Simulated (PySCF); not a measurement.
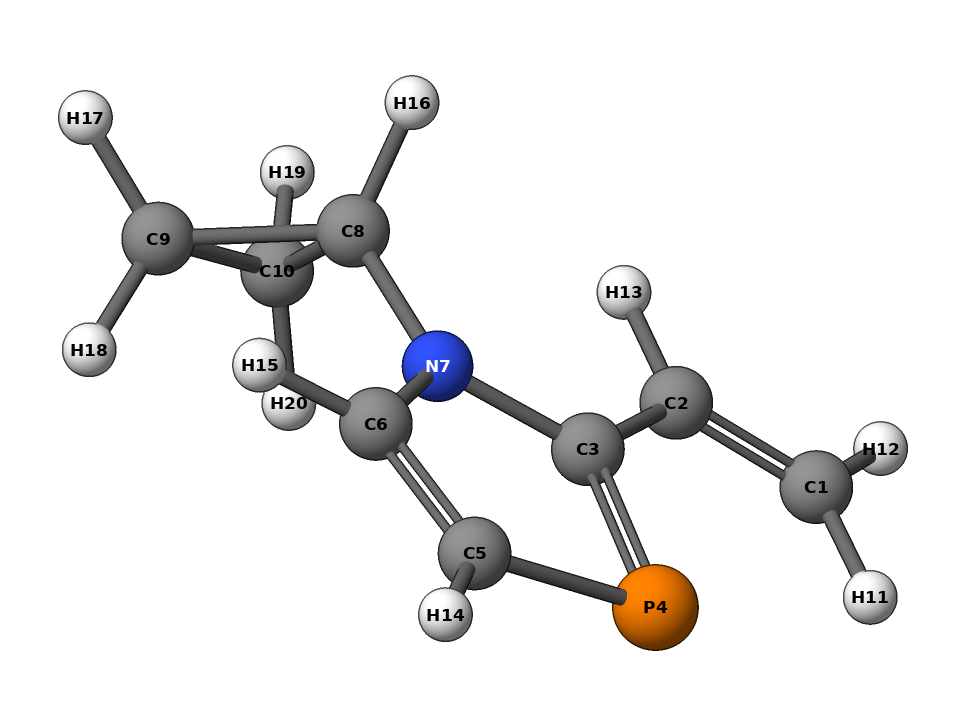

The questions are on isotropic NMR shieldings of the H atoms. The computed structure is the end point of a GFN2-xTB optimisation. No frequency run is at hand to confirm it as a minimum. Properties computed with GIAO PBE0/pcSseg-1 NMR shielding, non-relativistic, gas phase (PySCF 2.14.0).

List the isotropic NMR shieldings of the H atoms.

| atom | σ (ppm) |
| --- | --- |
| H11 | 24.88 |
| H12 | 26.39 |
| H13 | 24.46 |
| H14 | 24.45 |
| H15 | 24.48 |
| H16 | 28.52 |
| H17 | 30.74 |
| H18 | 30.65 |
| H19 | 30.72 |
| H20 | 30.87 |

The geometry is semi-empirical. Around P such bond lengths and angles can be off by a tenth of an ångström or more and by several degrees, and values that hang on the shape move with them.

Time and hardware: the PBE0/pcSseg-1 NMR shielding run behind this (20 atoms in its input) took 2.4 min on one thread (processor not recorded).
